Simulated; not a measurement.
# Li(100) with 4 thermally displaced layers, 2x2: scattering by thermal displacements, part 3 of 3

Wanted: the phonon-limited resistivity of Li at 80 K by the Landauer route. The measured value for the pure metal at this temperature is 1 µΩ cm (CRC Handbook of Chemistry and Physics, 84th ed., 2003, Electrical Resistivity of Pure Metals).

unnamed code; plane-wave DFT, PBE, PAW files; ballistic transport by layer matching (Landauer), zero bias; PAW set soft_1.

So far. Step 3 (With 8 displaced layers): Over the solved energies the transmission per spin lies between 4.33 and 4.53, out of 4.84 channels of the lead on average (up to 4.92).

## Step 4: With 12 displaced layers

System of this step: Li(100) with 12 thermally displaced layers, 2x2. The cell holds 88 atoms: 88 Li. Cell: a = 7.020 Å, b = 7.020 Å, c = 38.610 Å, α = 90.0°, β = 90.0°, γ = 90.0°. It derives from Li. Regions: lead, 40 atoms (40 Li); scattering region, 48 atoms (48 Li). The structure is stacked along c, and the current runs across the ab planes.

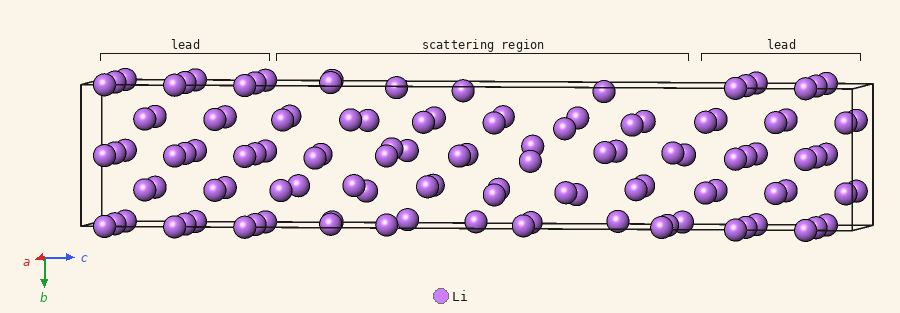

The cell of this step (lithium purple). Some periodic images of atoms are drawn too.

The input, input.yaml:

```yaml
crystal:
  lattice:
    - [7.02, 0.0, 0.0]
    - [0.0, 7.02, 0.0]
    - [0.0, 0.0, 38.61]
  atoms:
    - { symbol: Li, position: [0.0, 0.0, 0.0227272727] }
    - { symbol: Li, position: [0.0, 0.5, 0.0227272727] }
    - { symbol: Li, position: [0.5, 0.0, 0.0227272727] }
    - { symbol: Li, position: [0.5, 0.5, 0.0227272727] }
    - { symbol: Li, position: [0.25, 0.25, 0.0681818182] }
    - { symbol: Li, position: [0.25, 0.75, 0.0681818182] }
    - { symbol: Li, position: [0.75, 0.25, 0.0681818182] }
    - { symbol: Li, position: [0.75, 0.75, 0.0681818182] }
    - { symbol: Li, position: [0.0, 0.0, 0.1136363636] }
    - { symbol: Li, position: [0.0, 0.5, 0.1136363636] }
    - { symbol: Li, position: [0.5, 0.0, 0.1136363636] }
    - { symbol: Li, position: [0.5, 0.5, 0.1136363636] }
    - { symbol: Li, position: [0.25, 0.25, 0.1590909091] }
    - { symbol: Li, position: [0.25, 0.75, 0.1590909091] }
    - { symbol: Li, position: [0.75, 0.25, 0.1590909091] }
    - { symbol: Li, position: [0.75, 0.75, 0.1590909091] }
    - { symbol: Li, position: [0.0, 0.0, 0.2045454545] }
    - { symbol: Li, position: [0.0, 0.5, 0.2045454545] }
    - { symbol: Li, position: [0.5, 0.0, 0.2045454545] }
    - { symbol: Li, position: [0.5, 0.5, 0.2045454545] }
    - { symbol: Li, position: [0.256502548, 0.2426933402, 0.2429612772] }
    - { symbol: Li, position: [0.2477827435, 0.7336378451, 0.2539981225] }
    - { symbol: Li, position: [0.7441213698, 0.2516993687, 0.2468552641] }
    - { symbol: Li, position: [0.7396048863, 0.7497652131, 0.2445020245] }
    - { symbol: Li, position: [0.006121266, 0.9978406098, 0.291065716] }
    - { symbol: Li, position: [0.9511774259, 0.5104445762, 0.2943530663] }
    - { symbol: Li, position: [0.4892102325, 0.9951924281, 0.302178059] }
    - { symbol: Li, position: [0.4989861654, 0.5017633715, 0.2899502862] }
    - { symbol: Li, position: [0.2835360818, 0.2686779715, 0.3448582492] }
    - { symbol: Li, position: [0.2509705085, 0.7686610095, 0.3422821155] }
    - { symbol: Li, position: [0.7624831369, 0.246901697, 0.3354536344] }
    - { symbol: Li, position: [0.7709451377, 0.7106086167, 0.3400209881] }
    - { symbol: Li, position: [0.9958363867, 0.9787697362, 0.3886330535] }
    - { symbol: Li, position: [0.9959217423, 0.4911063531, 0.3882877813] }
    - { symbol: Li, position: [0.4902979332, 0.0282764775, 0.387664514] }
    - { symbol: Li, position: [0.4903436577, 0.4604191811, 0.3815231119] }
    - { symbol: Li, position: [0.2721254063, 0.2489698162, 0.4307702212] }
    - { symbol: Li, position: [0.2834528706, 0.7238881747, 0.429650425] }
    - { symbol: Li, position: [0.7403791883, 0.2619364953, 0.4293621692] }
    - { symbol: Li, position: [0.7375122059, 0.717322804, 0.4345177995] }
    - { symbol: Li, position: [0.0164111664, 0.9903020514, 0.4778773146] }
    - { symbol: Li, position: [0.9736846609, 0.4903949558, 0.4823730821] }
    - { symbol: Li, position: [0.5027631695, 0.0470337531, 0.4743590079] }
    - { symbol: Li, position: [0.5118132727, 0.4960199454, 0.4793670484] }
    - { symbol: Li, position: [0.2498531931, 0.2385752811, 0.5195158715] }
    - { symbol: Li, position: [0.3124175442, 0.7484254303, 0.5152627943] }
    - { symbol: Li, position: [0.7367959648, 0.2638033488, 0.5208765389] }
    - { symbol: Li, position: [0.7776955947, 0.7704065521, 0.5221634057] }
    - { symbol: Li, position: [0.9903867559, 0.9795445337, 0.5655909584] }
    - { symbol: Li, position: [0.9700101529, 0.524518773, 0.5740696464] }
    - { symbol: Li, position: [0.474427882, 0.9759436186, 0.5616358392] }
    - { symbol: Li, position: [0.4803781171, 0.4367620381, 0.5639537809] }
    - { symbol: Li, position: [0.2764022519, 0.2429628924, 0.6167995262] }
    - { symbol: Li, position: [0.2400457005, 0.7858431872, 0.6143737501] }
    - { symbol: Li, position: [0.742223301, 0.3019615559, 0.6124353618] }
    - { symbol: Li, position: [0.7251386664, 0.754110429, 0.6134926194] }
    - { symbol: Li, position: [0.021707946, 0.9812376266, 0.6620694925] }
    - { symbol: Li, position: [0.017360022, 0.4864074032, 0.6596951413] }
    - { symbol: Li, position: [0.483087777, 0.0477553244, 0.6564846032] }
    - { symbol: Li, position: [0.4907764334, 0.4783019587, 0.657809774] }
    - { symbol: Li, position: [0.2498803774, 0.2656304429, 0.7022857961] }
    - { symbol: Li, position: [0.2462180641, 0.7211634938, 0.7014829036] }
    - { symbol: Li, position: [0.8061019827, 0.2711973464, 0.7016530875] }
    - { symbol: Li, position: [0.7227736298, 0.7301393494, 0.7044651679] }
    - { symbol: Li, position: [0.0007069789, 0.9848465088, 0.7452378666] }
    - { symbol: Li, position: [0.0289563957, 0.5091952899, 0.748613572] }
    - { symbol: Li, position: [0.495507839, 0.9892199626, 0.7391325061] }
    - { symbol: Li, position: [0.5023546121, 0.4782061473, 0.7462886591] }
    - { symbol: Li, position: [0.25, 0.25, 0.7954545455] }
    - { symbol: Li, position: [0.25, 0.75, 0.7954545455] }
    - { symbol: Li, position: [0.75, 0.25, 0.7954545455] }
    - { symbol: Li, position: [0.75, 0.75, 0.7954545455] }
    - { symbol: Li, position: [0.0, 0.0, 0.8409090909] }
    - { symbol: Li, position: [0.0, 0.5, 0.8409090909] }
    - { symbol: Li, position: [0.5, 0.0, 0.8409090909] }
    - { symbol: Li, position: [0.5, 0.5, 0.8409090909] }
    - { symbol: Li, position: [0.25, 0.25, 0.8863636364] }
    - { symbol: Li, position: [0.25, 0.75, 0.8863636364] }
    - { symbol: Li, position: [0.75, 0.25, 0.8863636364] }
    - { symbol: Li, position: [0.75, 0.75, 0.8863636364] }
    - { symbol: Li, position: [0.0, 0.0, 0.9318181818] }
    - { symbol: Li, position: [0.0, 0.5, 0.9318181818] }
    - { symbol: Li, position: [0.5, 0.0, 0.9318181818] }
    - { symbol: Li, position: [0.5, 0.5, 0.9318181818] }
    - { symbol: Li, position: [0.25, 0.25, 0.9772727273] }
    - { symbol: Li, position: [0.25, 0.75, 0.9772727273] }
    - { symbol: Li, position: [0.75, 0.25, 0.9772727273] }
    - { symbol: Li, position: [0.75, 0.75, 0.9772727273] }
kpoints:
  mp_grid: { grid: [3, 3, 1] }
hamiltonian:
  xc: pbe
  pseudopotentials: { kind: paw, paw: { folder: soft_1 } }
scf:
  occupations: { method: fermi_dirac, width: 0.1 }
output:
  transmission: { leads: [[0, 4]], kmesh: [6, 6], e_range: [-0.05, 0.05], de: 0.05 }
  write_potential: true
  write_density: true
  volumetric_format: npy
```

Run with:

```
dft run input.yaml --threads 4 --pin off --max-ram 15360MiB --backend cpu --events-out ev --progress --plain --runs-dir out
```

Numbers of over 12 decimals in the logs are rounded to 6 here.

What it wrote:

```text
[...]
Crystal: 88 atoms, lattice volume = 1902.716 Å³
Basis set: ecut = 420 eV, 37253 PW (Γ)
Bands: 220, of which v1, the nominal top of the filled ones, is band 132 counted from 1 (131 counted from 0)
Symmetry: 1 space group operations
[...]
k-points: 5 of 9 (time reversal used)
[...]
SCF iter   1: F=—  HF=-18012.766231 eV  |F-HF|=—  |Δ(HF+E_count)|=         —  Δρ=5.37e-3  dr2=4.69e0  ethr=3.10e-3  ⟨swp⟩=10.4  Hψ=6907  notcnv=0  defer=144
[...]
SCF iter   8: F=-18011.306249 eV  HF=-18011.306249 eV  |F-HF|=2.10e-8  |Δ(HF+E_count)|=   1.42e-7  Δρ=6.31e-7  dr2=3.51e-8  ethr=3.79e-11  ⟨swp⟩=13.6  Hψ=4538  notcnv=0
SCF 1 converged in 8 iterations: F = -18011.306249 eV  dr2 = 3.51e-8
[...]
transmission: 99 of 980 steps passed
transmission: 201 of 980 steps passed
[...]
transmission: 980 of 980 steps passed
SCF converged after 8 iterations
Free energy (F): -18011.306249 eV
[...]
Internal energy: -18010.041721 eV  (E = F + TS)
E sigma→0 (E₀):  -18010.673985 eV
Entropy (-TS):   -1.264528 eV (-14.370 meV/atom)
Fermi energy:    0.760269 eV
[...]
--- Band table (eV; the first three rows and the last of 5) ---
  k-point 0: bands = [... 128 lower, 0.3686, 0.6309, 0.6459, 0.6588, 0.6703, 0.7078, 0.7169, 0.7349, ... 84 higher]
  k-point 1: bands = [... 128 lower, 0.6393, 0.6421, 0.6552, 0.6576, 0.8395, 0.8590, 0.8836, 0.9051, ... 84 higher]
  k-point 2: bands = [... 128 lower, 0.6301, 0.6370, 0.6526, 0.6627, 0.8381, 0.8530, 0.8874, 0.9051, ... 84 higher]
  k-point 4: bands = [... 128 lower, 0.5658, 0.5972, 0.6147, 0.6288, 1.1572, 1.1825, 1.1997, 1.2423, ... 84 higher]
--- Transmission ---
  basis      : 437 plane waves across, 49 finite elements along
  points     : 20, standing for a mesh of 6 x 6
[...]
channels       : 4.916667e0 a spin
[...]
junction   : crystal 0 to crystal 0, 0.70 to 37.55 Å
    transmission   : 4.102703e0 a spin
[...]
```

The job ended after 11 min (4 threads of AMD EPYC 9R14 (Zen 4), shared host; peak memory 7.2 GiB; 34 min of CPU time).

Numbers from this step:

- free energy: -18011.3062 eV
- energy at zero smearing: -18010.6740 eV
- Fermi energy: 0.7603 eV
- transmission per spin nearest the Fermi level: 4.103
- step of the lead's potential: 7.2 meV

Per spin. Table of transmission, zone mean by energy, zero at the Fermi level:

```
energy (eV)  transmission, zone mean
    -0.0500                     4.07
     0.0000                     4.10
     0.0500                     4.18
```

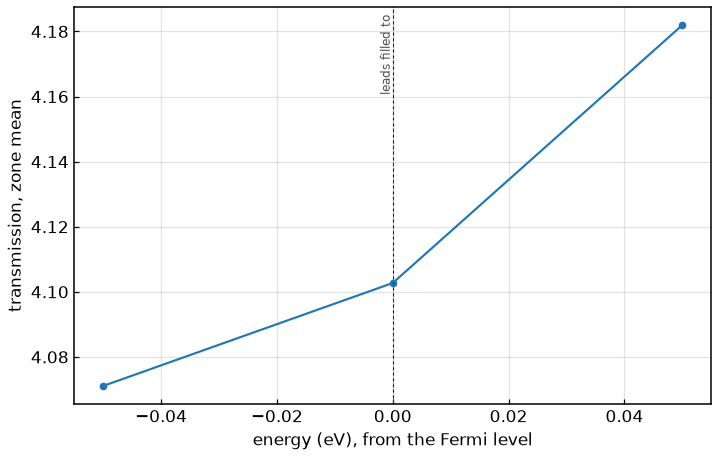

Transmission, zone mean against energy.

Over the solved energies the transmission per spin lies between 4.07 and 4.18, out of 4.84 channels of the lead on average (up to 4.92).

## Step 5: The fit

This step: plane-wave DFT, PBE, PAW files; ballistic transport by layer matching (Landauer), zero bias; resistivity from the slope of the area resistance; PAW set soft_1.

This step gave:

```
resistivity           : 11.85 µΩ cm
intercept             : -0.02558 fΩ m²
scatter about the fit : 0.009783 fΩ m²
```

Resistance, by row:

```
run  length (Å)      T  channels N  RA (fΩ m²)
 n4        7.02  4.574       4.796     0.06452
 n8       14.04  4.416       4.843       0.127
n12       21.06  4.119       4.843      0.2309
```

Table of area resistance by length of the displaced region:

```
length of the displaced region (Å)  area resistance (fΩ m²)
                              7.02                   0.0645
                             14.04                    0.127
                             21.06                    0.231
```

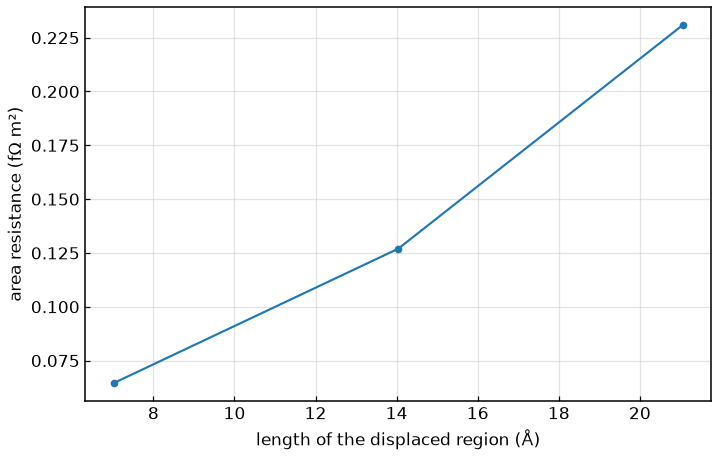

Area resistance against length of the displaced region.

The area resistance goes from 0.065 to 0.23 fΩ m² between 7.0 and 21.1 Å, a slope of 12 µΩ cm.

By hand from the end points: (0.2309 − 0.06452) fΩ m² / (21.06 − 7.02) Å = 12 µΩ cm, since 1 fΩ m² per Å is 1000 µΩ cm.

## Step 6: Outcome

```json
{
  "resistivity from the slope": "11.8 µΩ cm",
  "area resistance over 7.02 Å": "0.0645 fΩ m²",
  "area resistance over 14.0 Å": "0.127 fΩ m²",
  "area resistance over 21.1 Å": "0.231 fΩ m²"
}
```

**Reading.** The slope gives 12 µΩ cm. The points scatter by 0.0098 fΩ m² about the line, with one random draw a length in a 2x2 cell, so the slope is a rough value. The mean square of the displacements drawn is 0.78, 0.99 and 1.2 of the nominal one at the three lengths; with each resistance scaled back by that, the slope is 8.1 µΩ cm, the value used below. Read with a model of isotropic scattering on a spherical Fermi surface and the lead's 0.75×10¹⁵ S/m², this slope means a mean free path near 145 Å; over these lengths the model's slope is 1.18 times its bulk resistivity, which would be 6.9 µΩ cm. This far under the Debye temperature the model doesn't describe a real metal: frozen displacements count zero-point motion as scattering and turn electrons through all angles, while in the metal the short-wave phonons freeze out. The measured value is 1 µΩ cm (CRC Handbook of Chemistry and Physics, 84th ed., 2003, Electrical Resistivity of Pure Metals); the scaled slope is 8.1 times that and the corrected value 6.9: clearly high.

[Logs are printed without paths, hosts, clocks, repeated set-up lines and the standing remarks that a program may print on its own settings, such as how far it seeks lower states.]

[Hosts, paths, dates, database ids (printed as entryN), source tags and the programs' standing remarks are cut or masked in the printed files.]
